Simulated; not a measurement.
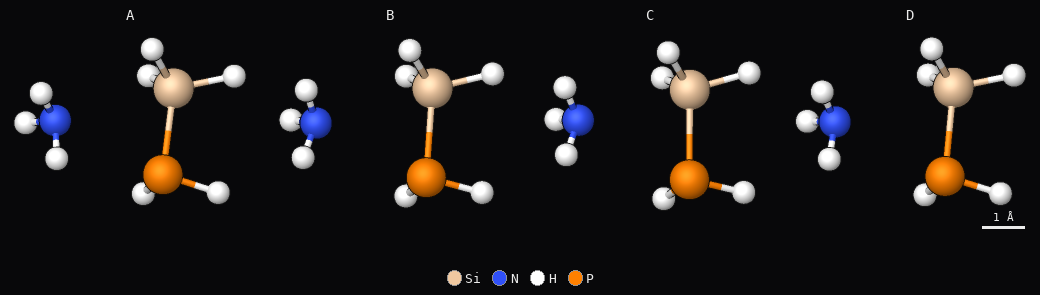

4 geometries from one relaxation of SiPNH8, in shuffled order. A ball-and-stick model, seen at a tilt.

The run prepares an end point of a later path (reaction) calculation, from a guessed geometry.

Computed with RKS PBE-D4/6-31G*. Set-up: no spin polarisation; force threshold 0.03 eV/Å; at most 50 steps.

> Put them in the order of the run, from the start to the converged end.

A, D, B, C. They are steps 0, 1, 3, 7, at +7.91 kJ/mol, +3.23 kJ/mol, +1.62 kJ/mol relative to the last. Over 7 geometry steps the energy falls by 7.91 kJ/mol. The largest force component goes from 0.66 to 0.019 eV/Å. The atom that moves furthest after the best rigid fit is an H atom (0.28 Å). By element the largest moves are H 0.28 Å, P 0.20 Å, Si 0.11 Å, N 0.08 Å. Near-neighbour distances that change, for instance: P–Si 2.211 → 2.279 Å, H–N 1.041 → 1.026 Å. The run took 10 s on 1 thread of Intel(R) Xeon(R) 6975P-C (Granite Rapids) (shared host), peak memory 0.15 GiB.

Limits of the set-up: the start holds two separate molecules, 2.6 Å apart at their closest, whose relative position is a soft coordinate.
